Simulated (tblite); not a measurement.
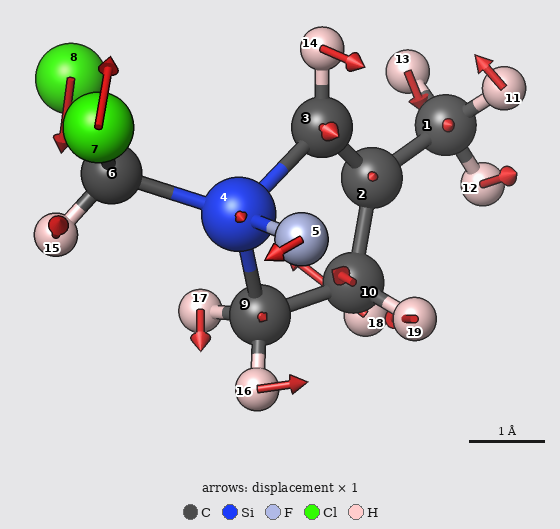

A relaxation of C$_{6}$H$_{9}$Cl$_{2}$FSi. The starting structure is drawn; red arrows show the displacements, at their true length. The two geometries are superimposed by the best rigid fit.

The picture is a ball-and-stick view, seen from a free direction.

Computed with tblite 0.8.0, GFN2-xTB geometry optimisation, gas phase. 

**Describe the change and its energy.**

The largest move after the best rigid fit is that of H18, 1.39 Å. Largest moves by element: H 1.39 Å, Cl 1.26 Å, F 0.62 Å, C 0.52 Å, Si 0.18 Å. Among the contacts that change: Si4–C6 1.810 → 1.924 Å, Si4–F5 1.703 → 1.625 Å, C2–C10 1.432 → 1.505 Å, C9–C10 1.469 → 1.539 Å. Among the angles between lasting bonds that change: F5–Si4–C6 115.2° → 102.0°, C3–Si4–F5 104.6° → 117.3°, C2–C3–H14 130.2° → 121.6°. Among other motions, torsion angles change about C1–C2 by about 60°, C9–C10 by about 55°, Si4–C6 by about 50°. After 137 geometry steps the energy has fallen by 82.0 kJ/mol. The run took 2.8 s on 1 thread of Arm Neoverse N1, with other jobs on the host.
